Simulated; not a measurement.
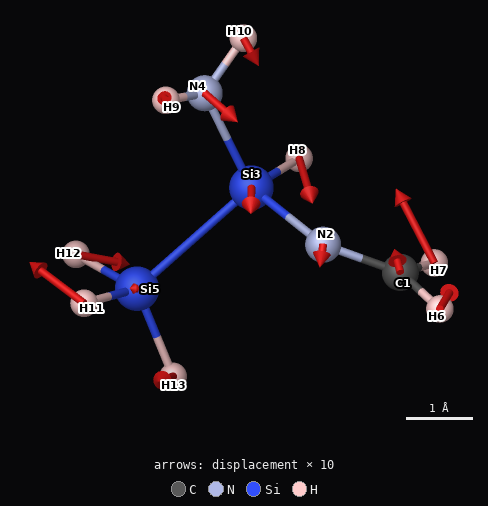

A relaxation of CH$_{8}$N$_{2}$Si$_{2}$. The starting structure is drawn; red arrows show the displacements, 10 times their true length. The two geometries are superimposed by the best rigid fit.

The picture is a ball-and-stick view, seen at a tilt.

The start comes from PBE-D4/def2-SVP.

Theory: RKS PBE0-D4/def2-TZVP. Settings: force threshold 0.005 eV/Å; at most 150 steps.

Question: Atoms of which element are displaced furthest, and by how much?

Answer: Hydrogen: up to 0.13 Å, against 0.08 Å for nitrogen.

Question: Describe the change and its energy.

Answer: The largest move after the best rigid fit is that of H7, 0.13 Å. By element the largest moves are H 0.13 Å, N 0.08 Å, Si 0.06 Å, C 0.05 Å. Some distances before and after: Si3–N4 1.740 → 1.712 Å, N2–Si3 1.779 → 1.752 Å, C1–H6 1.117 → 1.097 Å, Si3–H8 1.515 → 1.496 Å. Bond angles that change, for instance: Si3–N4–H9 118.0° → 120.3°, C1–N2–Si3 125.9° → 123.7°, N2–Si3–H8 111.6° → 109.4°. The energy falls by 0.074 eV in 8 accepted moves (10 points after the start). Largest force component: 0.93 eV/Å at the start, 0.0044 eV/Å at the end. The line search rejected the trial steps at points 2, 8 of the run, counted from 0.

Cost: the PBE0-D4/def2-TZVP relaxation behind this (13 atoms in its input) took 46 s of wall time on 4 threads of Arm Neoverse V1. Launch command: `dft run in.yaml --threads 4 --pin off --events-out ev --progress --plain --max-ram 10444MiB`. The host was shared, and the program was a development build.
